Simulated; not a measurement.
# CaSe (001) on Au(100): work function and capacitance, part 2 of 6

Wanted: Δφ, ε and EOT of CaSe (001) on Au(100).

Plane-wave DFT, PBE, built-in PAW (the session's first sound run).

So far, work function, upper face (eV): step 2 (the bare metal) 5.02.

### 3. Film on the metal, relaxed, 10 atoms, units 1

System of this step: 1 unit of CaSe (001) on Au(100). The cell holds 10 atoms: 8 Au, 1 Ca and 1 Se. Cell: a = 4.186 Å, b = 4.186 Å, c = 26.684 Å, α = 90.0°, β = 90.0°, γ = 90.0°. Regions: metal, 8 atoms (8 Au); film, 2 atoms (1 Ca and 1 Se). Vacuum lies along c.

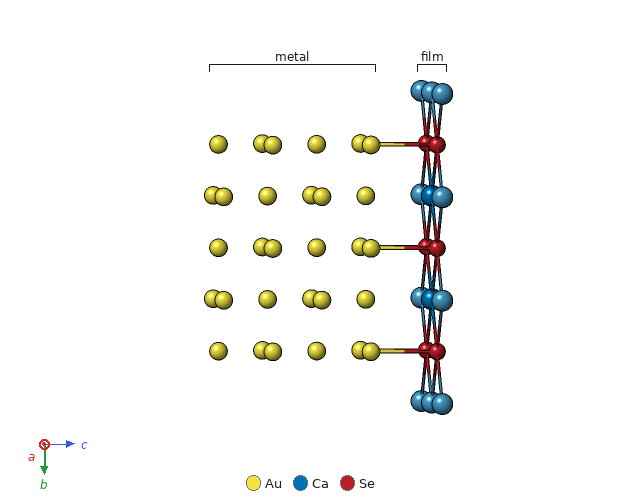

The cell of this step (gold yellow, calcium blue, selenium red). 1×2×1 cells are drawn. Some periodic images of atoms are drawn too.

The structure is relaxed first, because levels and dipoles at a surface follow the positions of the outer atoms.

File input.yaml:

```yaml
crystal:
  lattice:
    - [4.18607214, 0.0, 0.0]
    - [0.0, 4.18607214, 0.0]
    - [0.0, 0.0, 26.6836211907]
  atoms:
    - { symbol: Au, position: [0.0, 0.5, 0.3372855556] }
    - { symbol: Au, position: [0.5, 0.0, 0.3372855556] }
    - { symbol: Au, position: [0.0, 0.0, 0.412183201] }
    - { symbol: Au, position: [0.5, 0.5, 0.412183201] }
    - { symbol: Au, position: [0.0, 0.5, 0.4870808464] }
    - { symbol: Au, position: [0.5, 0.0, 0.4870808464] }
    - { symbol: Au, position: [0.0, 0.0, 0.5619784917] }
    - { symbol: Au, position: [0.5, 0.5, 0.5619784917] }
    - { symbol: Ca, position: [0.5, 0.5, 0.6627144444] }
    - { symbol: Se, position: [0.0, 0.0, 0.6627144444] }
kpoints:
  mp_grid: { grid: [8, 8, 1] }
hamiltonian:
  xc: pbe
scf:
  occupations: { method: fermi_dirac, width: 0.1 }
  convergence: { dr2_threshold: 1.0e-09 }
efield:
  axis: 3
  dipole_correction: true
  ramp_position: 0.97
  ramp_width: 0.06
relax:
  f_tol: 0.01
  max_steps: 90
  constraints: [{ sites: [0, 1, 2, 3] }]
output:
  write_potential: true
  write_density: true
  volumetric_format: npy
```

The run is started by

```bash
$ dft run input.yaml --threads 4 --pin off --max-ram 12288MiB --backend cpu --events-out ev --progress --plain --runs-dir out
```

Numbers of over 12 decimals in the logs are rounded to 6 here.

Log:

```text
[...]
Crystal: 10 atoms, lattice volume = 467.582 Å³
Basis set: ecut = 420 eV, 9057 PW (Γ), exchange–correlation on 60×60×360 points (8 copies of the dense FFT grid, shifted against one another)
Bands: 107, of which v1, the nominal top of the filled ones, is band 89 counted from 1 (88 counted from 0)
Symmetry: 8 space group operations
[...]
k-points: 15 of 64
[...]
SCF iter   1: F=—  HF=-112482.296390 eV  |F-HF|=—  |Δ(HF+E_count)|=         —  Δρ=2.88e-3  dr2=1.10e0  ethr=1.77e-3  p=0.135 e·Å  D=5.24e-2 V/Å  ΔV_dip=-1.40 eV  dr2_dipole=5.29e-1  V_vac-E_F(+/−)=3.20/4.60 eV  ⟨swp⟩=8.5  Hψ=7122  notcnv=0  defer=44
[...]
SCF iter  10: F=-112482.266114 eV  HF=-112482.266114 eV  |F-HF|=3.51e-9  |Δ(HF+E_count)|=   1.76e-8  Δρ=2.39e-7  dr2=3.17e-10  ethr=1.00e-12  p=0.185 e·Å  D=7.15e-2 V/Å  ΔV_dip=-1.91 eV  dr2_dipole=4.42e-12  V_vac-E_F(+/−)=3.11/5.02 eV  ⟨swp⟩=8.9  Hψ=9438  notcnv=0
SCF 1 converged in 10 iterations: F = -112482.266114 eV  dr2 = 3.17e-10
[...]
relax step   1: F+E_penalty+E_count = -112482.26611405 eV  Δ(F+E_penalty+E_count) = +0.000e0 eV  max|allowed force component| = 9.266e-1 eV/Å  Δτ_max = 0.0000 Å  (10 SCF iters, accepted)
[...]
SCF iter  10: F=-112482.454016 eV  HF=-112482.454016 eV  |F-HF|=2.24e-9  |Δ(HF+E_count)|=   1.73e-8  Δρ=1.52e-7  dr2=8.48e-11  ethr=1.00e-12  p=0.151 e·Å  D=5.86e-2 V/Å  ΔV_dip=-1.56 eV  dr2_dipole=1.69e-13  V_vac-E_F(+/−)=3.47/5.04 eV  ⟨swp⟩=8.1  Hψ=9287  notcnv=0
SCF 2 converged in 10 iterations: F = -112482.454016 eV  dr2 = 8.48e-11
relax step   2: F+E_penalty+E_count = -112482.45401577 eV  Δ(F+E_penalty+E_count) = -1.879e-1 eV  max|allowed force component| = 2.241e-1 eV/Å  Δτ_max = 0.1950 Å  (10 SCF iters, accepted)
SCF iter   1: F=—  HF=-112482.530443 eV  |F-HF|=—  |Δ(HF+E_count)|=         —  Δρ=5.20e-3  dr2=2.06e-1  ethr=1.12e-3  p=0.151 e·Å  D=5.86e-2 V/Å  ΔV_dip=-1.56 eV  dr2_dipole=4.07e-3  V_vac-E_F(+/−)=3.51/5.07 eV  ⟨swp⟩=7.2  Hψ=4715  notcnv=0  defer=81
[...]
SCF iter  10: F=-112482.490721 eV  HF=-112482.490721 eV  |F-HF|=1.11e-9  |Δ(HF+E_count)|=   7.48e-9  Δρ=1.71e-7  dr2=1.79e-10  ethr=1.00e-12  p=0.138 e·Å  D=5.33e-2 V/Å  ΔV_dip=-1.42 eV  dr2_dipole=4.32e-12  V_vac-E_F(+/−)=3.62/5.04 eV  ⟨swp⟩=8.2  Hψ=9181  notcnv=0
SCF 3 converged in 10 iterations: F = -112482.490721 eV  dr2 = 1.79e-10
relax step   3: F+E_penalty+E_count = -112482.49072141 eV  Δ(F+E_penalty+E_count) = -3.671e-2 eV  max|allowed force component| = 8.238e-2 eV/Å  Δτ_max = 0.1946 Å  (10 SCF iters, accepted)
[...]
relax step   4: F+E_penalty+E_count = -112482.49327729 eV  Δ(F+E_penalty+E_count) = -2.556e-3 eV  max|allowed force component| = 3.095e-2 eV/Å  Δτ_max = 0.0263 Å  (8 SCF iters, accepted)
[...]
relax step   5: F+E_penalty+E_count = -112482.49343088 eV  Δ(F+E_penalty+E_count) = -1.536e-4 eV  max|allowed force component| = 1.369e-2 eV/Å  Δτ_max = 0.0065 Å  (6 SCF iters, accepted)
SCF iter   1: F=—  HF=-112482.493099 eV  |F-HF|=—  |Δ(HF+E_count)|=         —  Δρ=7.24e-5  dr2=7.02e-5  ethr=1.42e-7  p=0.134 e·Å  D=5.20e-2 V/Å  ΔV_dip=-1.39 eV  dr2_dipole=2.46e-5  V_vac-E_F(+/−)=3.65/5.04 eV  ⟨swp⟩=3.1  Hψ=3495  notcnv=0  defer=100
[...]
SCF iter   6: F=-112482.493469 eV  HF=-112482.493469 eV  |F-HF|=7.77e-9  |Δ(HF+E_count)|=   2.25e-8  Δρ=3.06e-7  dr2=6.45e-10  ethr=1.00e-12  p=0.135 e·Å  D=5.22e-2 V/Å  ΔV_dip=-1.39 eV  dr2_dipole=2.62e-11  V_vac-E_F(+/−)=3.65/5.04 eV  ⟨swp⟩=8.5  Hψ=9456  notcnv=0
SCF 6 converged in 6 iterations: F = -112482.493469 eV  dr2 = 6.45e-10
relax step   6: F+E_penalty+E_count = -112482.49346879 eV  Δ(F+E_penalty+E_count) = -3.791e-5 eV  max|allowed force component| = 1.640e-3 eV/Å  Δτ_max = 0.0041 Å  (6 SCF iters, accepted)
NSCF: frozen V_eff on 15 k-points
[...]
SCF converged after 6 iterations
Free energy (F): -112482.493469 eV
[...]
Internal energy: -112482.399189 eV  (E = F + TS)
E sigma→0 (E₀):  -112482.446329 eV
Entropy (-TS):   -0.094280 eV (-9.428 meV/atom)
Fermi energy:    4.239291 eV
Dipole field:    D = 0.052194 V/Å  (p = 0.134870 e·Å, saw-weighted, corrected)
Work function:   Φ+ = 3.6469 eV   Φ− = 5.0396 eV
[...]
--- Forces (eV/Å), atoms counted from 1 ---
  atom   1  Au     0.00000000     0.00000000    -0.08066074
  atom   2  Au     0.00000000     0.00000000    -0.08066074
  atom   3  Au     0.00000000     0.00000000     0.11589957
  atom   4  Au    -0.00000000     0.00000000     0.04527074
  atom   5  Au     0.00000000     0.00000000    -0.00025732
  atom   6  Au     0.00000000     0.00000000    -0.00025732
  atom   7  Au    -0.00000000     0.00000000    -0.00012130
  atom   8  Au    -0.00000000     0.00000000     0.00160946
  atom   9  Ca     0.00000000     0.00000000    -0.00163956
  atom  10  Se     0.00000000     0.00000000     0.00080350
  max |Σ_I F_I| component: 1.37e-5 eV/Å
--- Band table (eV; the first three rows and the last of 15) ---
  k-point 0: bands = [... 85 lower, 2.9313, 2.9313, 3.0022, 4.4620, 5.8077, 5.9672, 6.2668, 6.2668, ... 14 higher]
  k-point 1: bands = [... 85 lower, 2.8028, 2.8703, 2.8878, 4.6501, 5.1292, 6.1198, 6.3125, 6.7371, ... 14 higher]
  k-point 2: bands = [... 85 lower, 2.6030, 2.6923, 3.2883, 3.5642, 4.9129, 5.3075, 6.6907, 6.7709, ... 14 higher]
  k-point 14: bands = [... 85 lower, 3.5734, 4.0074, 4.0074, 4.1002, 4.1722, 4.1722, 4.3874, 4.4318, ... 14 higher]
--- Relaxed structure (6 steps of the walk, 6 accepted, 0 SCFs on fresh bases) ---
  F+E_penalty+E_count = -112482.49346879 eV   max|allowed force component| = 1.640e-3 eV/Å
  atoms:
    - { symbol: Au, position: [0.0, 0.5, 0.3372855556] }
    - { symbol: Au, position: [0.5, 0.0, 0.3372855556] }
    - { symbol: Au, position: [0.0, 0.0, 0.412183] }
    - { symbol: Au, position: [0.5, 0.5, 0.412183] }
    - { symbol: Au, position: [0, 0.5, 0.489036] }
    - { symbol: Au, position: [0.5, 0.0, 0.489036] }
    - { symbol: Au, position: [0, 0.0, 0.575937] }
    - { symbol: Au, position: [0.5, 0.5, 0.560039] }
    - { symbol: Ca, position: [0.5, 0.5, 0.667367] }
    - { symbol: Se, position: [0, 0.0, 0.677494] }
```

It took 2.1 min on 4 threads of Arm Neoverse V1, shared host; peak memory 1.5 GiB; 8.3 min of CPU time.

Step by step:

```
step  energy less that of the first step (eV)  largest force component (eV/Å)
   1                                   0.0000                          0.9266
   2                                  -0.1879                          0.2241
   3                                  -0.2246                          0.0824
   4                                  -0.2272                          0.0310
   5                                  -0.2273                          0.0137
   6                                  -0.2274                          0.0016
```

Forces are held to the 8 operations that the run works with; a distortion that breaks them can't arise in this run.

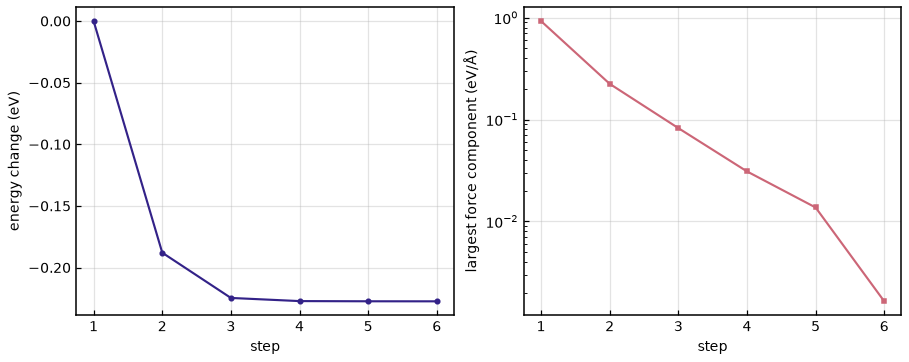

Energy and largest force along the relaxation.

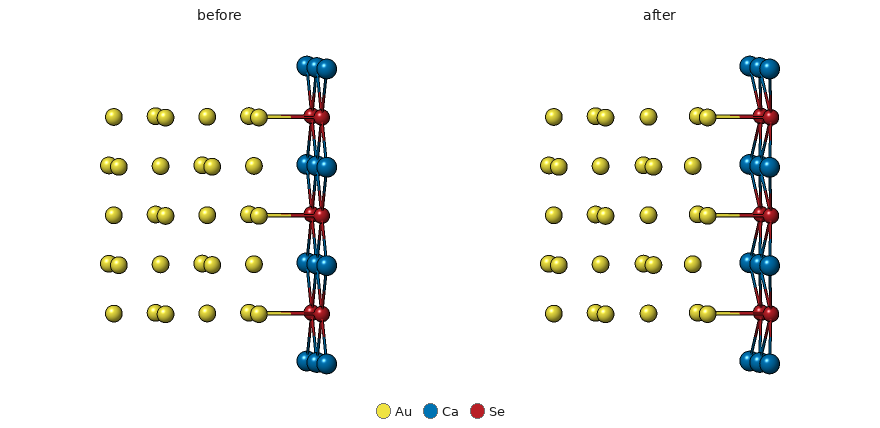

Before and after, at one scale.

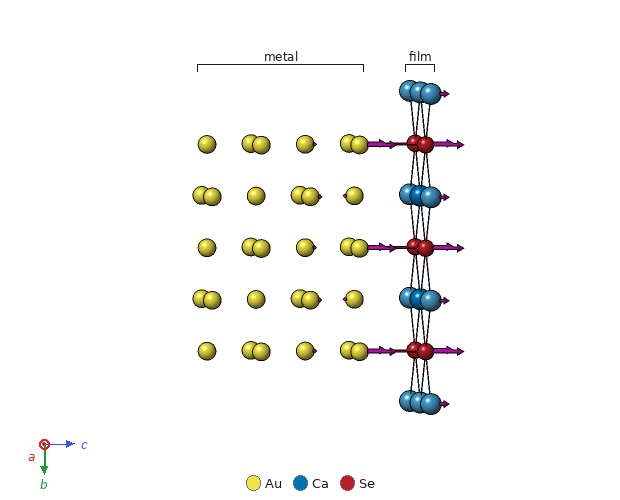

Displacements in the relaxation, exaggerated; the longest in the cell stands for 0.39 Å. 1×2×1 cells are drawn. Some periodic images of atoms are drawn too.

The atoms that moved most (Å):

| atom | dx | dy | dz | length |
| --- | --- | --- | --- | --- |
| Se10 | 0.000 | 0.000 | 0.394 | 0.394 |
| Au7 | 0.000 | 0.000 | 0.372 | 0.372 |
| Ca9 | 0.000 | 0.000 | 0.124 | 0.124 |
| Au5 | 0.000 | 0.000 | 0.052 | 0.052 |
| Au6 | 0.000 | 0.000 | 0.052 | 0.052 |
| Au8 | 0.000 | 0.000 | -0.052 | 0.052 |

Numbers from this step:

* energy at zero smearing: -112482.4463 eV
* work function, upper face: 3.647 eV
* work function, lower face: 5.040 eV
* dipole along the normal: 0.1349 e·Å
* step between the vacuum levels: -1.393 eV

Running mean over 1.999 and then 2.96 Å of the planar mean; the ramp of the sawtooth is left out. The electron's electrostatic potential energy less the Fermi level by z:

| z (Å) | electron's electrostatic potential energy less the Fermi level (eV) |
| --- | --- |
| 4 | 5.04 |
| 6 | 4.75 |
| 8 | -1.52 |
| 10 | -7.75 |
| 12 | -7.89 |
| 14 | -7.45 |
| 16 | -4.75 |
| 18 | -3.17 |
| 20 | 1.82 |
| 22 | 3.63 |

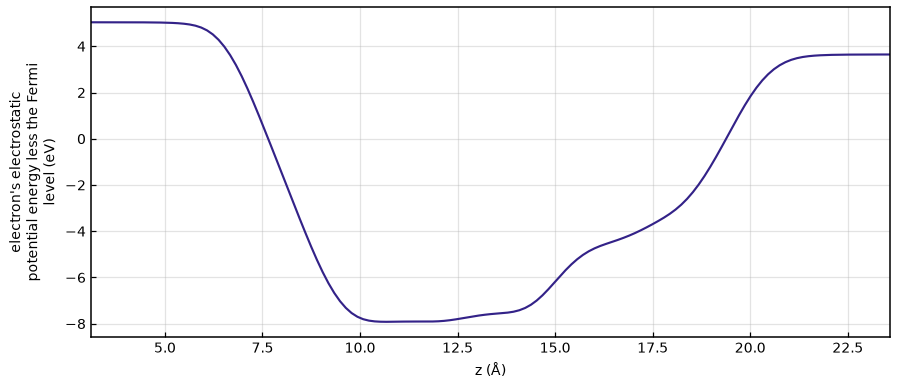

Electron's electrostatic potential energy less the Fermi level, plotted against z.

The relaxation took 6 steps and lowered the energy by 0.23 eV; the largest force on the free atoms ends at 0.0016 eV/Å.

The work function is now 3.65 eV, -1.37 eV from the bare metal.

### 4. Atoms held, 10 atoms, units 1, field 0.1 V/Å

A sawtooth potential applies the field, turning back in the middle of the vacuum. With the dipole correction the typed value is the field outside the slab. The induced dipole is small, so the SCF threshold is tight.

File input.yaml:

```yaml
crystal:
  lattice:
    - [4.18607214, 0.0, 0.0]
    - [0.0, 4.18607214, 0.0]
    - [0.0, 0.0, 26.6836211907]
  atoms:
    - { symbol: Au, position: [0.0, 0.5, 0.3372855556] }
    - { symbol: Au, position: [0.5, 0.0, 0.3372855556] }
    - { symbol: Au, position: [0.0, 0.0, 0.412183201] }
    - { symbol: Au, position: [0.5, 0.5, 0.412183201] }
    - { symbol: Au, position: [0.0, 0.5, 0.4890355802] }
    - { symbol: Au, position: [0.5, 0.0, 0.4890355802] }
    - { symbol: Au, position: [0.0, 0.0, 0.5759366227] }
    - { symbol: Au, position: [0.5, 0.5, 0.5600393592] }
    - { symbol: Ca, position: [0.5, 0.5, 0.6673673967] }
    - { symbol: Se, position: [0.0, 0.0, 0.6774937324] }
kpoints:
  mp_grid: { grid: [8, 8, 1] }
hamiltonian:
  xc: pbe
scf:
  occupations: { method: fermi_dirac, width: 0.1 }
  convergence: { dr2_threshold: 1.0e-10 }
efield:
  axis: 3
  dipole_correction: true
  ramp_position: 0.97
  ramp_width: 0.06
  amplitude: 0.1
output:
  write_potential: true
  write_density: true
  volumetric_format: npy
```

Log:

```text
[...]
Crystal: 10 atoms, lattice volume = 467.582 Å³
Basis set: ecut = 420 eV, 9057 PW (Γ)
Bands: 107, of which v1, the nominal top of the filled ones, is band 89 counted from 1 (88 counted from 0)
Symmetry: 8 space group operations
[...]
k-points: 15 of 64
[...]
SCF iter   1: F=—  HF=-112485.284851 eV  |F-HF|=—  |Δ(HF+E_count)|=         —  Δρ=3.94e-2  dr2=1.53e1  ethr=3.10e-3  p=0.116 e·Å  D=4.48e-2 V/Å  ΔV_dip=-1.20 eV  dr2_dipole=1.38e0  V_vac-E_F(+/−)=5.09/3.84 eV  ⟨swp⟩=11.0  Hψ=7771  notcnv=0  defer=18
[...]
SCF iter  13: F=-112482.512675 eV  HF=-112482.512675 eV  |F-HF|=1.16e-10  |Δ(HF+E_count)|=  7.28e-10  Δρ=4.37e-8  dr2=6.78e-12  ethr=1.00e-12  p=0.249 e·Å  D=9.63e-2 V/Å  ΔV_dip=-2.57 eV  dr2_dipole=9.90e-15  V_vac-E_F(+/−)=4.23/4.36 eV  ⟨swp⟩=14.1  Hψ=5864  notcnv=0
SCF 1 converged in 13 iterations: F = -112482.512675 eV  dr2 = 6.78e-12
[...]
SCF converged after 13 iterations
Free energy (F): -112482.512675 eV
[...]
Internal energy: -112482.418175 eV  (E = F + TS)
E sigma→0 (E₀):  -112482.465425 eV
Entropy (-TS):   -0.094500 eV (-9.450 meV/atom)
Fermi energy:    4.243797 eV
Dipole field:    D = 0.096278 V/Å  (p = 0.248785 e·Å, saw-weighted, corrected)
Work function:   not extracted (applied field tilts the vacuum); planar V_es + V_field profile in the machine report
[...]
--- Band table (eV; the first three rows and the last of 15) ---
  k-point 0: bands = [... 85 lower, 2.9528, 2.9528, 3.0024, 4.4684, 5.8265, 5.9900, 6.2716, 6.2716, ... 14 higher]
  k-point 1: bands = [... 85 lower, 2.8064, 2.8882, 2.8943, 4.6576, 5.1337, 6.1382, 6.3324, 6.7430, ... 14 higher]
  k-point 2: bands = [... 85 lower, 2.6062, 2.7109, 3.2943, 3.5709, 4.9152, 5.3155, 6.7055, 6.7902, ... 14 higher]
  k-point 14: bands = [... 85 lower, 3.5780, 4.0098, 4.0098, 4.1046, 4.1803, 4.1803, 4.3861, 4.4306, ... 14 higher]
```

It took 39 s on 4 threads; peak memory 1.7 GiB.

Numbers from this step:

| Item | Value |
| --- | --- |
| energy at zero smearing | -112482.4654 eV |
| dipole along the normal | 0.2488 e·Å |

The dipole is 0.249 e·Å.

### 5. Atoms held, 10 atoms, units 1, field -0.1 V/Å

input.yaml, as its differences from that of step 4:

```diff
@@ -28,3 +28,3 @@
   ramp_width: 0.06
-  amplitude: 0.1
+  amplitude: -0.1
 output:
```

Log:

```text
[...]
Crystal: 10 atoms, lattice volume = 467.582 Å³
Basis set: ecut = 420 eV, 9057 PW (Γ)
Bands: 107, of which v1, the nominal top of the filled ones, is band 89 counted from 1 (88 counted from 0)
Symmetry: 8 space group operations
[...]
k-points: 15 of 64
[...]
SCF iter   1: F=—  HF=-112485.236028 eV  |F-HF|=—  |Δ(HF+E_count)|=         —  Δρ=3.92e-2  dr2=1.51e1  ethr=3.10e-3  p=-0.115 e·Å  D=-4.43e-2 V/Å  ΔV_dip=1.18 eV  dr2_dipole=1.43e0  V_vac-E_F(+/−)=3.89/5.16 eV  ⟨swp⟩=11.1  Hψ=7679  notcnv=0  defer=21
[...]
SCF iter  13: F=-112482.485703 eV  HF=-112482.485703 eV  |F-HF|=1.02e-10  |Δ(HF+E_count)|=  1.89e-10  Δρ=4.56e-8  dr2=6.95e-12  ethr=1.00e-12  p=0.021 e·Å  D=8.06e-3 V/Å  ΔV_dip=-0.21 eV  dr2_dipole=1.58e-13  V_vac-E_F(+/−)=3.00/5.67 eV  ⟨swp⟩=14.5  Hψ=5606  notcnv=0
SCF 1 converged in 13 iterations: F = -112482.485703 eV  dr2 = 6.95e-12
[...]
SCF converged after 13 iterations
Free energy (F): -112482.485703 eV
[...]
Internal energy: -112482.391623 eV  (E = F + TS)
E sigma→0 (E₀):  -112482.438663 eV
Entropy (-TS):   -0.094080 eV (-9.408 meV/atom)
Fermi energy:    4.233455 eV
Dipole field:    D = 0.008055 V/Å  (p = 0.020814 e·Å, saw-weighted, corrected)
Work function:   not extracted (applied field tilts the vacuum); planar V_es + V_field profile in the machine report
[...]
--- Band table (eV; the first three rows and the last of 15) ---
  k-point 0: bands = [... 85 lower, 2.9088, 2.9088, 3.0006, 4.4529, 5.7851, 5.9433, 6.2607, 6.2607, ... 14 higher]
  k-point 1: bands = [... 85 lower, 2.7961, 2.8531, 2.8799, 4.6402, 5.1233, 6.0965, 6.2908, 6.7299, ... 14 higher]
  k-point 2: bands = [... 85 lower, 2.5985, 2.6729, 3.2810, 3.5562, 4.9091, 5.2974, 6.6614, 6.7574, ... 14 higher]
  k-point 14: bands = [... 85 lower, 3.5674, 4.0038, 4.0038, 4.0944, 4.1627, 4.1627, 4.3875, 4.4317, ... 14 higher]
```

It took 40 s on 4 threads; peak memory 1.7 GiB.

Numbers from this step:

| Property | Result |
| --- | --- |
| energy at zero smearing | -112482.4387 eV |
| dipole along the normal | 0.02081 e·Å |

The dipole is 0.0208 e·Å.

(Part 2 of 6 ends here.)

[Logs are printed without paths, hosts, clocks, repeated set-up lines and the standing remarks that a program may print on its own settings, such as how far it seeks lower states.]

[Hosts, paths, dates, database ids (printed as entryN), source tags and the programs' standing remarks are cut or masked in the printed files.]

[Maps of the electrostatic potential energy from the program leave out the sawtooth potential of an applied field or a dipole correction, so their vacuum need not be flat; planar profiles and work functions include it.]
